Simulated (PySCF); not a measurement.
# Th: atomic calculation

- system: Th, configuration 1s2 2s2 2p6 3s2 3p6 3d10 4s2 4p6 4d10 4f14 5s2 5p6 5d10 5f1 6s2 6p6 6d2 7s1, multiplicity 5.
- method: unrestricted PBE, cc-pVDZ-X2C, spin-free X2C-1e, Gaussian nucleus (PySCF)

### Results in brief

```tsv
quantity	value
outcome	converged
total energy	−26452.3956 hartree
⟨S²⟩	6.001
⟨L²⟩	22.15
SCF iterations	11
hardware	1 CPU thread, shared host
CPU time	9.4 s (integrals apart)
```

### Remarks

The driver held the occupations shell by shell, and empty d and f levels lie below the filled 5f. This is not the ground configuration of the species. ⟨L²⟩ departs from that of the intended term, so the determinant mixes terms.

### Input
```python
from pyscf import gto, scf, dft, mp, cc
import basis_set_exchange as bse
mol = gto.M(atom="Th 0 0 0", charge=0, spin=4, symmetry="D2h",
            basis=gto.basis.parse(bse.get_basis("cc-pVDZ-X2C", elements=["Th"], fmt="nwchem")),
            nucmod="G")
mf = dft.UKS(mol, xc="PBE").sfx2c1e()
mf.irrep_nelec = {'Ag': (14, 12), 'B1g': (4, 3), 'B2g': (3, 3), 'B3g': (3, 3), 'Au': (1, 1), 'B1u': (8, 7), 'B2u': (7, 7), 'B3u': (7, 7)}
mf.kernel()
```

The script is an equivalent of what the driver set up; the driver started from orbitals of its own, so the log can be shorter than this script's would be, and it computed the properties (radii, ⟨L²⟩, response) afterwards. It held the occupations shell by shell, which the script's counts by irreducible representation don't always enforce.

### The program's output (extracts)
```
damping factor = 0
level_shift factor = 0
DIIS = <class 'pyscf.scf.diis.CDIIS'>
diis_start_cycle = 1
diis_space = 10
diis_damp = 0
SCF conv_tol = 1e-09
SCF conv_tol_grad = None
number electrons alpha = 47  beta = 43
XC functionals = PBE
    J. P. Perdew, K. Burke, and M. Ernzerhof.,  Phys. Rev. Lett. 77, 3865 (1996)
    J. P. Perdew, K. Burke, and M. Ernzerhof.,  Phys. Rev. Lett. 78, 1396 (1997)
    J. P. Perdew, K. Burke, and M. Ernzerhof.,  Phys. Rev. Lett. 77, 3865 (1996)
    J. P. Perdew, K. Burke, and M. Ernzerhof.,  Phys. Rev. Lett. 78, 1396 (1997)
cycle= 1 E= -26452.3889493781  delta_E= -0.0102  |g|= 0.0636  |ddm|= 0.677
cycle= 2 E= -26452.3836559835  delta_E= 0.00529  |g|= 0.137  |ddm|= 0.609
cycle= 3 E= -26452.3826174602  delta_E= 0.00104  |g|= 0.0995  |ddm|= 0.815
cycle= 4 E= -26452.3947837202  delta_E= -0.0122  |g|= 0.0291  |ddm|= 1.01
cycle= 5 E= -26452.3865985967  delta_E= 0.00819  |g|= 0.105  |ddm|= 0.414
cycle= 6 E= -26452.3934758403  delta_E= -0.00688  |g|= 0.0506  |ddm|= 0.471
cycle= 7 E= -26452.3952235692  delta_E= -0.00175  |g|= 0.0225  |ddm|= 0.258
cycle= 8 E= -26452.395644485  delta_E= -0.000421  |g|= 0.00109  |ddm|= 0.066
cycle= 9 E= -26452.3956453618  delta_E= -8.77e-07  |g|= 0.000159  |ddm|= 0.00368
cycle= 10 E= -26452.3956453835  delta_E= -2.17e-08  |g|= 1.39e-05  |ddm|= 0.000506
cycle= 11 E= -26452.3956453836  delta_E= -1.31e-10  |g|= 5.71e-06  |ddm|= 5.46e-05
converged SCF energy = -26452.3956453836  <S^2> = 6.0011035  2S+1 = 5.0004414
```

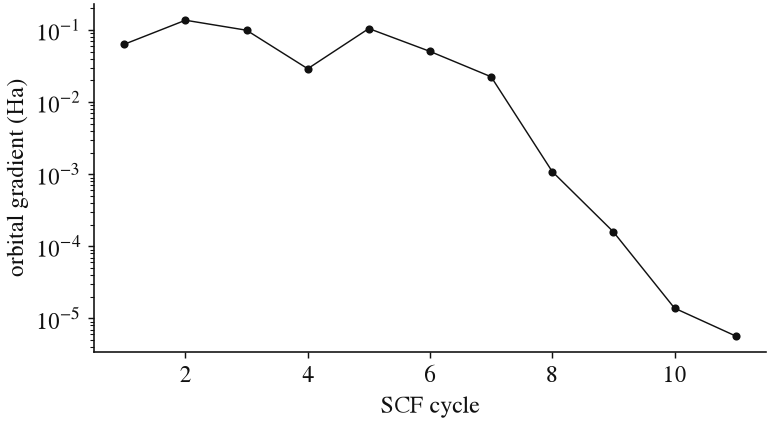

**Figure 1.** Convergence: orbital gradient against the SCF cycle. The residual falls unevenly and jumps up by a factor of two or more twice on the way down. It goes from 0.064 to 5.7×10⁻⁶ in 11 steps.

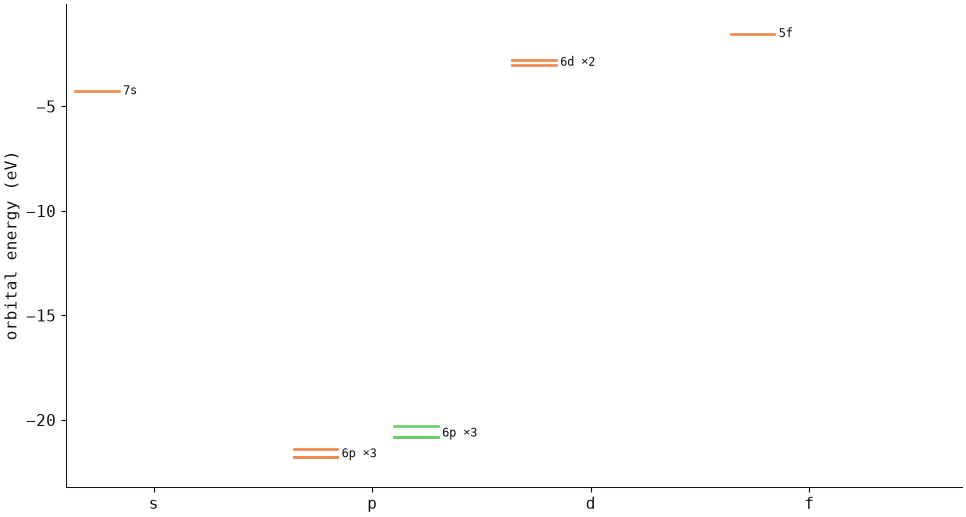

**Figure 2.** Orbital energies of the mean field, from the top down to −21.8 eV, by angular momentum, α spin at the left of each column and β at the right; ×n counts the orbitals under one label. Empty levels that the record names by l alone aren't drawn. The highest filled orbital is 5f α at −1.52 eV, the lowest empty one s β at −2.66 eV.
